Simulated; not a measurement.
The calculation's input:

```
crystal:
  periodic: [false, false, false]
  atoms:
    - {symbol: Cl, position_ang: [-1.844852, -1.128992, -2.320907]}
    - {symbol: C, position_ang: [0.929284, -0.270071, -0.293968]}
    - {symbol: C, position_ang: [-0.133055, 0.212447, 0.345296]}
    - {symbol: C, position_ang: [-0.035478, 0.909607, 1.579780]}
    - {symbol: N, position_ang: [0.022204, 1.478626, 2.583218]}
    - {symbol: H, position_ang: [1.937580, -0.158973, 0.091808]}
    - {symbol: H, position_ang: [0.744142, -0.787436, -1.231585]}
    - {symbol: H, position_ang: [-1.112956, 0.054983, -0.115976]}
basis:
  gaussian: {orbitals: "def2-TZVPPD.json"}
total_charge: -1
hamiltonian: {xc: pbe0, dispersion: d4}
output: {orbitals: {seedname: orbitals}}
```

Command:

```sh
dft run in.yaml --threads 4 --pin off --events-out ev --progress --plain --max-ram 9574MiB
```

Geometry: rigid move from PBE0-D4/def2-TZVPD.

These are results of RKS PBE0-D4/def2-TZVPPD, not measurements.

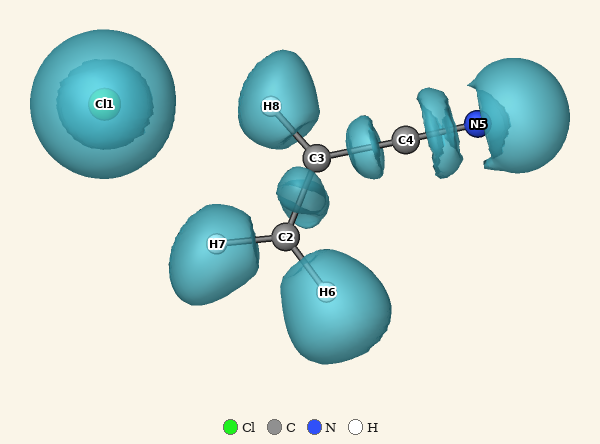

Cl···C3H3N (SMILES [Cl-].C=CC#N) (charge −1). Isosurface of the electron localisation function at 0.8 (cyan), seen at a tilt. Only the valence region is drawn (cores and ρ < 0.01 e/Å³ removed).

Where are the electrons localised?

Answer. The ELF exceeds this value in two regions between bonded C–C atoms (shared pairs), one region between bonded C–N atoms (shared pairs), three regions around hydrogen nuclei, one lobe on N, pointing away from the bonds (lone pairs) and one region wrapped around Cl (its valence shell). Along the contacts the grid gives the following. Cl1···H8 (2.61 Å): the ELF dips to about 0.05 between them: a weak contact between the two molecules. C–N (1.15 Å): the ELF peaks at about 0.85 between the atoms (a short, multiple covalent bond).

Cost: the PBE0-D4/def2-TZVPPD run behind this (8 atoms in its input) needed 1.4 s of wall time on 4 threads of Intel Xeon 6975P-C. The host was shared, so the time is rough. The program was a development build.
